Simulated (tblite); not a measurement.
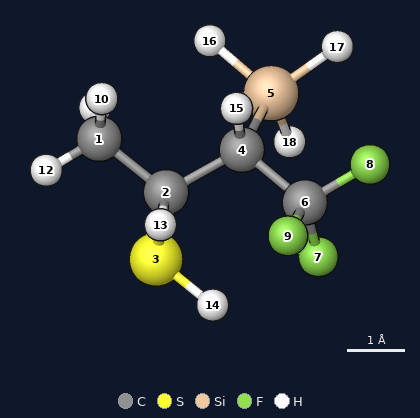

The input geometry (ball-and-stick view, seen at a tilt; atoms are numbered from 1 in the order of the input). Bond lengths as drawn: C–C 1.53 to 1.55 Å, C–F 1.35 to 1.36 Å, C–H 1.09 to 1.11 Å, C–S 1.82 Å, C–Si 1.86 Å, H–S 1.34 Å and H–Si 1.48 to 1.49 Å.

Geometry relaxation of C4H9F3SSi

- system: C4H9F3SSi, SMILES C[C@@H](S)[C@H]([SiH3])C(F)(F)F
- method: GFN2-xTB geometry optimisation, gas phase (tblite 0.8.0)

Input file
```
{"job": {"xc": "GFN2-xTB", "basis": "xTB", "kind": "relax"}, "charge": 0, "multiplicity": 1}
C     -1.288500     1.686400     0.673600
C     -1.058100     0.204800     0.390900
S     -1.702900    -0.183700    -1.264600
C      0.412400    -0.219700     0.655800
Si     1.752800     0.456800    -0.446800
C      0.522700    -1.739400     0.761700
F      0.238800    -2.362600    -0.397300
F      1.769500    -2.122400     1.152600
F     -0.326800    -2.213800     1.700800
H     -0.948700     1.956700     1.681000
H     -0.791300     2.337600    -0.046400
H     -2.371100     1.922100     0.641300
H     -1.702000    -0.346300     1.110200
H     -1.577000    -1.517100    -1.206500
H      0.663800     0.163100     1.665200
H      1.649400     1.939800    -0.497700
H      3.092500     0.139500     0.103000
H      1.655800    -0.095600    -1.827900
```

The first line tells a small driver script what to run in tblite; the rest is the geometry in Å.

Machine: 1 CPU thread, shared host.

Launched with:
```bash
OMP_NUM_THREADS=1 python <driver script> task.json out
```

The program's output
```
step      E/eV     max force
  0    -879.94840    2.043
  1    -880.05368    0.780
  2    -880.08681    0.379
  3    -880.09744    0.265
  4    -880.10554    0.231
  5    -880.11185    0.223
  6    -880.11951    0.357
  7    -880.12748    0.324
  8    -880.13432    0.213
  9    -880.13939    0.188
 10    -880.14393    0.193
 11    -880.14830    0.201
 12    -880.15182    0.121
 13    -880.15454    0.130
 14    -880.15713    0.169
 15    -880.16000    0.192
 16    -880.16278    0.128
 17    -880.16477    0.106
 18    -880.16598    0.081
 19    -880.16692    0.091
 20    -880.16785    0.085
 21    -880.16879    0.075
 22    -880.16975    0.087
 23    -880.17073    0.098
 24    -880.17171    0.081
 25    -880.17255    0.071
 26    -880.17317    0.053
 27    -880.17367    0.070
 28    -880.17421    0.064
 29    -880.17494    0.067
 30    -880.17594    0.089
 31    -880.17717    0.090
 32    -880.17834    0.086
 33    -880.17923    0.062
 34    -880.17997    0.063
 35    -880.18094    0.099
 36    -880.18243    0.122
 37    -880.18445    0.122
 38    -880.18653    0.109
 39    -880.18855    0.098
 40    -880.19052    0.101
 41    -880.19219    0.111
 42    -880.19378    0.091
 43    -880.19510    0.077
 44    -880.19605    0.069
 45    -880.19679    0.068
 46    -880.19757    0.066
 47    -880.19836    0.064
 48    -880.19901    0.055
 49    -880.19951    0.062
 50    -880.20003    0.055
 51    -880.20080    0.068
 52    -880.20229    0.093
 53    -880.20374    0.109
 54    -880.20531    0.093
 55    -880.20683    0.077
 56    -880.20859    0.097
 57    -880.21051    0.089
 58    -880.21250    0.090
 59    -880.21444    0.094
 60    -880.21627    0.111
 61    -880.21818    0.137
 62    -880.22054    0.114
 63    -880.22348    0.123
 64    -880.22426    0.138
 65    -880.22514    0.070
 66    -880.22590    0.065
 67    -880.22680    0.078
 68    -880.22812    0.094
 69    -880.22939    0.110
 70    -880.23062    0.082
 71    -880.23176    0.079
 72    -880.23290    0.082
 73    -880.23408    0.097
 74    -880.23502    0.087
 75    -880.23550    0.046
 76    -880.23580    0.033
 77    -880.23580    0.033
 78    -880.23591    0.032
 79    -880.23637    0.030
 80    -880.23655    0.035
 81    -880.23690    0.032
 82    -880.23711    0.031
 83    -880.23733    0.033
 84    -880.23752    0.034
 85    -880.23769    0.026
 86    -880.23781    0.019
 87    -880.23790    0.024
 88    -880.23797    0.019
 89    -880.23804    0.019
 90    -880.23812    0.024
 91    -880.23821    0.026
 92    -880.23830    0.028
 93    -880.23840    0.022
 94    -880.23850    0.022
 95    -880.23858    0.019
 96    -880.23865    0.023
 97    -880.23872    0.020
 98    -880.23878    0.023
 99    -880.23882    0.017
100    -880.23885    0.011
101    -880.23887    0.008
102    -880.23888    0.010
103    -880.23890    0.009
104    -880.23891    0.007
105    -880.23892    0.009
106    -880.23893    0.007
107    -880.23894    0.007
108    -880.23895    0.006
109    -880.23895    0.005
110    -880.23896    0.005
111    -880.23896    0.005
112    -880.23897    0.006
113    -880.23898    0.007
114    -880.23898    0.007
115    -880.23899    0.006
116    -880.23900    0.008
117    -880.23901    0.007
118    -880.23902    0.006
119    -880.23902    0.006
120    -880.23903    0.008
121    -880.23904    0.008
122    -880.23905    0.007
123    -880.23905    0.007
124    -880.23906    0.007
125    -880.23906    0.007
126    -880.23907    0.004
127    -880.23907    0.005
128    -880.23908    0.005
129    -880.23908    0.007
130    -880.23908    0.005
131    -880.23909    0.005
132    -880.23909    0.006
133    -880.23909    0.005
134    -880.23910    0.003
```

Trajectory as extended XYZ (Å, eV, eV/Å), 12 frames, from step=0 to step=134
```
18
Properties=species:S:1:pos:R:3:forces:R:3 step=0 energy=-879.94840
C    -1.2885    1.6864    0.6736   -0.4380   0.3910   0.1240
C    -1.0581    0.2048    0.3909    0.0550  -0.1540   1.0600
S    -1.7029   -0.1837   -1.2646    0.0810  -0.0850  -0.3760
C     0.4124   -0.2197    0.6558   -0.8130  -0.3520   0.7910
Si    1.7528    0.4568   -0.4468    1.2170   0.6610  -1.5020
C     0.5227   -1.7394    0.7617    0.1440   0.8110   0.2730
F     0.2388   -2.3626   -0.3973    0.3500  -0.1740   0.5390
F     1.7695   -2.1224    1.1526   -0.7060   0.0500  -0.3480
F    -0.3268   -2.2138    1.7008    0.2180  -0.2420  -0.3190
H    -0.9487    1.9567    1.6810    0.0410  -0.1750  -0.2560
H    -0.7913    2.3376   -0.0464    0.0050  -0.2060   0.0260
H    -2.3711    1.9221    0.6413    0.5500  -0.2500  -0.1130
H    -1.7020   -0.3463    1.1102    0.2440   0.0630  -0.3110
H    -1.5770   -1.5171   -1.2065   -0.1190   0.3000  -0.0100
H     0.6638    0.1631    1.6652   -0.2160  -0.2870  -0.1770
H     1.6494    1.9398   -0.4977   -0.0960  -0.4640   0.0870
H     3.0925    0.1395    0.1030   -0.4400  -0.0250  -0.0230
H     1.6558   -0.0956   -1.8279   -0.0740   0.1360   0.5350
18
Properties=species:S:1:pos:R:3:forces:R:3 step=12 energy=-880.15182
C    -1.2842    1.6772    0.6916    0.0060   0.0280   0.0060
C    -1.0507    0.1985    0.4433   -0.0370  -0.0010  -0.0970
S    -1.5802   -0.1049   -1.2993    0.0270   0.0110   0.0390
C     0.3979   -0.2097    0.6920    0.0270   0.0930  -0.0070
Si    1.7378    0.4655   -0.5152   -0.0270  -0.0240   0.0610
C     0.5375   -1.7008    0.7813   -0.0110   0.0230   0.0450
F     0.3142   -2.3610   -0.3688    0.1110   0.0110   0.0470
F     1.7717   -2.0496    1.1810   -0.0070  -0.1070  -0.0040
F    -0.3128   -2.2457    1.6763    0.0100  -0.1050   0.0330
H    -0.9357    1.9702    1.6774    0.0190  -0.0080   0.0660
H    -0.7599    2.2616   -0.0586    0.0150   0.0730  -0.0010
H    -2.3455    1.8957    0.6151   -0.0350   0.0270   0.0000
H    -1.7098   -0.3928    1.0868   -0.0600  -0.0040  -0.0520
H    -1.6401   -1.4277   -1.2150   -0.0310  -0.0420  -0.0630
H     0.6555    0.1390    1.6982    0.0240   0.0280   0.0400
H     1.5985    1.9150   -0.5102   -0.0410   0.0730  -0.0390
H     3.0037    0.0985    0.1065    0.0820  -0.0230   0.0000
H     1.5934   -0.1225   -1.8335   -0.0730  -0.0520  -0.0750
18
Properties=species:S:1:pos:R:3:forces:R:3 step=24 energy=-880.17171
C    -1.2764    1.6787    0.7033   -0.0170   0.0350   0.0100
C    -1.0421    0.2003    0.4290   -0.0130   0.0420   0.0590
S    -1.5132   -0.0767   -1.3294   -0.0210  -0.0030  -0.0570
C     0.4015   -0.2065    0.7235   -0.0440  -0.0510   0.0210
Si    1.7155    0.4470   -0.5206    0.0210   0.0130  -0.0440
C     0.5585   -1.6989    0.8145   -0.0140  -0.0330   0.0050
F     0.3868   -2.3421   -0.3533    0.0510   0.0030  -0.0360
F     1.7848   -2.0410    1.2471   -0.0130  -0.0010   0.0000
F    -0.3059   -2.2893    1.6668   -0.0270   0.0630   0.0440
H    -0.9377    1.9466    1.7020   -0.0270  -0.0250   0.0030
H    -0.7461    2.2903   -0.0223    0.0290  -0.0160   0.0100
H    -2.3365    1.9053    0.6175   -0.0080  -0.0100   0.0210
H    -1.7346   -0.3934    1.0344    0.0170  -0.0270  -0.0100
H    -1.6764   -1.3965   -1.2691    0.0340   0.0240   0.0090
H     0.6451    0.1574    1.7283    0.0120   0.0050  -0.0200
H     1.5550    1.8974   -0.5576    0.0040   0.0050  -0.0060
H     3.0064    0.0891    0.0605    0.0050   0.0050  -0.0190
H     1.5064   -0.1613   -1.8260    0.0100  -0.0260   0.0100
18
Properties=species:S:1:pos:R:3:forces:R:3 step=36 energy=-880.18243
C    -1.2869    1.6716    0.7496   -0.0030  -0.0140  -0.0150
C    -1.0448    0.2076    0.4217    0.0470  -0.0400  -0.0330
S    -1.4923   -0.0255   -1.3542    0.0110   0.0500   0.0340
C     0.4003   -0.1991    0.7123    0.1000   0.0320  -0.0340
Si    1.7009    0.4272   -0.5655    0.0170  -0.0090   0.0000
C     0.5600   -1.6871    0.8377   -0.0680  -0.0300   0.0040
F     0.4496   -2.3569   -0.3232    0.0320   0.0180  -0.0520
F     1.7593   -2.0218    1.3443   -0.0250   0.0320  -0.0260
F    -0.3546   -2.2514    1.6519   -0.0330  -0.0520   0.1050
H    -0.9915    1.8908    1.7730   -0.0070  -0.0040   0.0050
H    -0.7202    2.3027    0.0710    0.0370   0.0400   0.0230
H    -2.3392    1.9110    0.6296   -0.0610  -0.0090   0.0040
H    -1.7372   -0.4221    0.9866   -0.0220   0.0140   0.0560
H    -1.5992   -1.3492   -1.3130    0.0230  -0.0340  -0.0350
H     0.6583    0.1847    1.7047    0.0020   0.0260   0.0090
H     1.5340    1.8781   -0.6285   -0.0110  -0.0510  -0.0440
H     3.0179    0.1013   -0.0182   -0.0610  -0.0030   0.0200
H     1.4768   -0.2556   -1.8310    0.0220   0.0330  -0.0200
18
Properties=species:S:1:pos:R:3:forces:R:3 step=48 energy=-880.19901
C    -1.3079    1.6600    0.8229   -0.0050  -0.0340  -0.0120
C    -1.0371    0.2188    0.4224    0.0010  -0.0240  -0.0150
S    -1.4581    0.0652   -1.3683    0.0200   0.0130   0.0480
C     0.4119   -0.1863    0.6969   -0.0410  -0.0120   0.0140
Si    1.6735    0.3712   -0.6499   -0.0190   0.0020   0.0120
C     0.5518   -1.6715    0.8830   -0.0270   0.0090  -0.0130
F     0.5060   -2.3674   -0.2695   -0.0160  -0.0140  -0.0060
F     1.7184   -1.9961    1.4646   -0.0030   0.0230  -0.0450
F    -0.4088   -2.2138    1.6599    0.0230  -0.0180   0.0410
H    -1.1067    1.7967    1.8828    0.0010   0.0260   0.0150
H    -0.6823    2.3386    0.2498    0.0120   0.0210   0.0080
H    -2.3503    1.9049    0.6314    0.0150   0.0120  -0.0050
H    -1.7308   -0.4336    0.9631    0.0150  -0.0120  -0.0520
H    -1.4234   -1.2637   -1.4285    0.0160   0.0050   0.0010
H     0.7008    0.2436    1.6616    0.0040   0.0040  -0.0030
H     1.4700    1.8052   -0.8145   -0.0150   0.0280  -0.0120
H     2.9830    0.0928   -0.0649    0.0150   0.0030   0.0020
H     1.4813   -0.3582   -1.8940    0.0040  -0.0350   0.0240
18
Properties=species:S:1:pos:R:3:forces:R:3 step=60 energy=-880.21627
C    -1.3241    1.6580    0.8617    0.0620   0.0350   0.0400
C    -1.0478    0.2303    0.4110    0.0320   0.0270   0.1030
S    -1.4119    0.1448   -1.3947    0.0440  -0.0330   0.0570
C     0.3930   -0.1874    0.6989    0.0500  -0.0160  -0.0060
Si    1.6475    0.3457   -0.6670   -0.0100  -0.0180  -0.0110
C     0.5422   -1.6701    0.8953   -0.0030   0.0040  -0.0110
F     0.3717   -2.3926   -0.2298   -0.0080   0.0210  -0.0020
F     1.7701   -1.9765    1.3486   -0.0310  -0.0260  -0.0230
F    -0.3220   -2.2032    1.7838    0.0030   0.0840   0.0180
H    -1.1938    1.7543    1.9401   -0.0400  -0.0740  -0.0560
H    -0.6352    2.3490    0.3771   -0.0890  -0.0370  -0.0300
H    -2.3468    1.9376    0.6084    0.1100  -0.0090   0.0000
H    -1.7510   -0.4450    0.9073   -0.0380  -0.0280  -0.0310
H    -1.2474   -1.1707   -1.5021   -0.0440   0.0160  -0.0580
H     0.6974    0.2439    1.6585   -0.0420   0.0250  -0.0190
H     1.3681    1.7491   -0.9583    0.0290  -0.0560   0.0220
H     2.9586    0.1459   -0.0475   -0.0190   0.0780  -0.0120
H     1.5225   -0.5066   -1.8426   -0.0060   0.0090   0.0210
18
Properties=species:S:1:pos:R:3:forces:R:3 step=73 energy=-880.23408
C    -1.3182    1.6342    0.8772    0.0070   0.0330   0.0060
C    -1.0326    0.2189    0.4047   -0.0040   0.0110  -0.0430
S    -1.3586    0.1967   -1.4143    0.0440  -0.0820   0.0290
C     0.4062   -0.1862    0.7119   -0.0070   0.0080  -0.0320
Si    1.6434    0.3408   -0.6635    0.0610   0.0230  -0.0290
C     0.5314   -1.6663    0.9119   -0.0230   0.0140  -0.0300
F     0.2020   -2.3872   -0.1780   -0.0150  -0.0230   0.0100
F     1.7860   -2.0273    1.2244    0.0010  -0.0130   0.0320
F    -0.2542   -2.1381    1.9015    0.0240  -0.0230   0.0200
H    -1.2308    1.6981    1.9590   -0.0310  -0.0170   0.0330
H    -0.6119    2.3310    0.4314    0.0080  -0.0110  -0.0170
H    -2.3216    1.9329    0.5849   -0.0280  -0.0120   0.0220
H    -1.7446   -0.4789    0.8565   -0.0080   0.0250  -0.0070
H    -1.2410   -1.1194   -1.5922   -0.0340   0.0770   0.0240
H     0.6972    0.2546    1.6702    0.0010  -0.0010  -0.0210
H     1.3193    1.7122   -1.0352   -0.0120  -0.0100  -0.0010
H     2.9595    0.2862   -0.0257   -0.0130  -0.0090  -0.0040
H     1.5597   -0.5960   -1.7761    0.0300   0.0090   0.0070
18
Properties=species:S:1:pos:R:3:forces:R:3 step=85 energy=-880.23769
C    -1.3231    1.6344    0.8837   -0.0010  -0.0150  -0.0040
C    -1.0307    0.2241    0.3966    0.0090   0.0020  -0.0020
S    -1.3387    0.2043   -1.4222   -0.0120   0.0040  -0.0120
C     0.4079   -0.1871    0.7013   -0.0050  -0.0040   0.0120
Si    1.6550    0.3397   -0.6689   -0.0120  -0.0060   0.0060
C     0.5266   -1.6674    0.9120    0.0010  -0.0030   0.0030
F     0.1724   -2.4002   -0.1618   -0.0060   0.0140  -0.0060
F     1.7845   -2.0338    1.2078    0.0010   0.0060   0.0060
F    -0.2405   -2.1272    1.9225    0.0020   0.0130   0.0050
H    -1.2443    1.6819    1.9684   -0.0060   0.0020  -0.0190
H    -0.6174    2.3375    0.4464   -0.0130  -0.0040   0.0130
H    -2.3294    1.9277    0.5921    0.0140  -0.0010   0.0150
H    -1.7481   -0.4733    0.8412    0.0230  -0.0010  -0.0130
H    -1.2626   -1.1130   -1.5838   -0.0170  -0.0010  -0.0020
H     0.7030    0.2578    1.6561    0.0040  -0.0060   0.0050
H     1.3135    1.7033   -1.0480   -0.0020   0.0200  -0.0110
H     2.9634    0.3009   -0.0187    0.0190  -0.0040   0.0170
H     1.5998   -0.6033   -1.7760    0.0030  -0.0160  -0.0130
18
Properties=species:S:1:pos:R:3:forces:R:3 step=97 energy=-880.23872
C    -1.3265    1.6302    0.8865    0.0020  -0.0110  -0.0030
C    -1.0252    0.2260    0.3897    0.0010  -0.0160  -0.0110
S    -1.3342    0.2087   -1.4297    0.0040   0.0040  -0.0070
C     0.4128   -0.1822    0.6989    0.0100  -0.0030  -0.0040
Si    1.6635    0.3372   -0.6691    0.0150   0.0060  -0.0110
C     0.5281   -1.6617    0.9130   -0.0050  -0.0030   0.0050
F     0.1673   -2.3949   -0.1579   -0.0010   0.0050  -0.0040
F     1.7847   -2.0328    1.2082   -0.0020   0.0030  -0.0010
F    -0.2393   -2.1132    1.9270   -0.0010  -0.0080   0.0120
H    -1.2455    1.6684    1.9709   -0.0070   0.0080   0.0020
H    -0.6270    2.3426    0.4551    0.0000  -0.0060   0.0010
H    -2.3347    1.9200    0.6004   -0.0040  -0.0020   0.0060
H    -1.7374   -0.4804    0.8261   -0.0140   0.0040   0.0140
H    -1.3047   -1.1119   -1.5850   -0.0030   0.0100   0.0000
H     0.7060    0.2631    1.6541    0.0020   0.0050   0.0010
H     1.3207    1.6996   -1.0563    0.0080  -0.0020  -0.0010
H     2.9687    0.2976   -0.0089   -0.0030   0.0050  -0.0050
H     1.6139   -0.6101   -1.7742   -0.0030  -0.0020   0.0080
18
Properties=species:S:1:pos:R:3:forces:R:3 step=109 energy=-880.23895
C    -1.3288    1.6271    0.8878    0.0000  -0.0010   0.0000
C    -1.0244    0.2246    0.3882   -0.0010   0.0010   0.0020
S    -1.3314    0.2140   -1.4315    0.0030   0.0030  -0.0020
C     0.4146   -0.1813    0.6986   -0.0020   0.0020  -0.0020
Si    1.6673    0.3363   -0.6697    0.0000   0.0000   0.0000
C     0.5283   -1.6607    0.9149    0.0010   0.0030   0.0010
F     0.1633   -2.3927   -0.1556    0.0000   0.0000   0.0050
F     1.7851   -2.0333    1.2070    0.0010  -0.0020  -0.0030
F    -0.2368   -2.1112    1.9314    0.0020   0.0010   0.0000
H    -1.2485    1.6655    1.9723   -0.0010   0.0010  -0.0020
H    -0.6304    2.3407    0.4566   -0.0030   0.0020   0.0030
H    -2.3380    1.9149    0.6026    0.0020  -0.0010   0.0010
H    -1.7370   -0.4825    0.8234    0.0010  -0.0010   0.0010
H    -1.3180   -1.1061   -1.5892    0.0030   0.0010  -0.0010
H     0.7077    0.2672    1.6524   -0.0020  -0.0040  -0.0020
H     1.3297    1.6987   -1.0608   -0.0030  -0.0010  -0.0010
H     2.9721    0.3010   -0.0092    0.0020  -0.0020   0.0010
H     1.6165   -0.6158   -1.7703   -0.0010  -0.0020   0.0010
18
Properties=species:S:1:pos:R:3:forces:R:3 step=121 energy=-880.23904
C    -1.3314    1.6266    0.8894    0.0010   0.0000   0.0010
C    -1.0236    0.2257    0.3876   -0.0040  -0.0040  -0.0060
S    -1.3279    0.2204   -1.4330    0.0010  -0.0030   0.0000
C     0.4151   -0.1804    0.6986   -0.0020  -0.0010   0.0000
Si    1.6684    0.3340   -0.6699   -0.0010  -0.0010   0.0010
C     0.5288   -1.6597    0.9156    0.0010   0.0000   0.0020
F     0.1565   -2.3934   -0.1511   -0.0030   0.0060   0.0000
F     1.7872   -2.0329    1.2000    0.0030  -0.0010  -0.0010
F    -0.2297   -2.1083    1.9378   -0.0020   0.0010   0.0020
H    -1.2528    1.6639    1.9739    0.0030  -0.0020   0.0050
H    -0.6347    2.3427    0.4599    0.0010   0.0030   0.0010
H    -2.3411    1.9120    0.6039   -0.0010   0.0020  -0.0020
H    -1.7362   -0.4831    0.8198   -0.0020  -0.0040   0.0010
H    -1.3138   -1.0993   -1.5952    0.0030   0.0010   0.0010
H     0.7074    0.2675    1.6528    0.0020   0.0020  -0.0020
H     1.3294    1.6947   -1.0652    0.0010   0.0020  -0.0010
H     2.9736    0.2990   -0.0101    0.0000   0.0000   0.0010
H     1.6158   -0.6230   -1.7661    0.0010  -0.0010  -0.0040
18
Properties=species:S:1:pos:R:3:forces:R:3 step=134 energy=-880.23910
C    -1.3332    1.6252    0.8914    0.0000   0.0000   0.0000
C    -1.0241    0.2256    0.3862    0.0010   0.0010   0.0030
S    -1.3250    0.2230   -1.4347   -0.0020   0.0010   0.0000
C     0.4149   -0.1791    0.6983    0.0000  -0.0010  -0.0010
Si    1.6683    0.3321   -0.6714    0.0010   0.0010   0.0000
C     0.5281   -1.6580    0.9173    0.0000  -0.0010   0.0000
F     0.1476   -2.3915   -0.1468   -0.0010  -0.0010   0.0010
F     1.7876   -2.0337    1.1937   -0.0010   0.0010   0.0010
F    -0.2250   -2.1042    1.9445    0.0000   0.0010   0.0010
H    -1.2550    1.6595    1.9763    0.0000  -0.0020  -0.0020
H    -0.6363    2.3427    0.4644    0.0000   0.0000   0.0010
H    -2.3429    1.9114    0.6061    0.0010  -0.0010  -0.0010
H    -1.7361   -0.4853    0.8160   -0.0020   0.0000  -0.0010
H    -1.3063   -1.0962   -1.5989    0.0000  -0.0010   0.0000
H     0.7076    0.2714    1.6511    0.0010  -0.0020  -0.0010
H     1.3311    1.6927   -1.0688    0.0000   0.0000  -0.0010
H     2.9726    0.2978   -0.0097    0.0010   0.0000  -0.0010
H     1.6172   -0.6270   -1.7661    0.0000   0.0020   0.0010
```

Key numbers

- outcome: converged
- total energy: −880.2391 eV
- wall time: 1.1 s
- peak memory: 0.2 GiB

Hardware: one thread of Arm Neoverse V1. The machine was shared with other jobs.
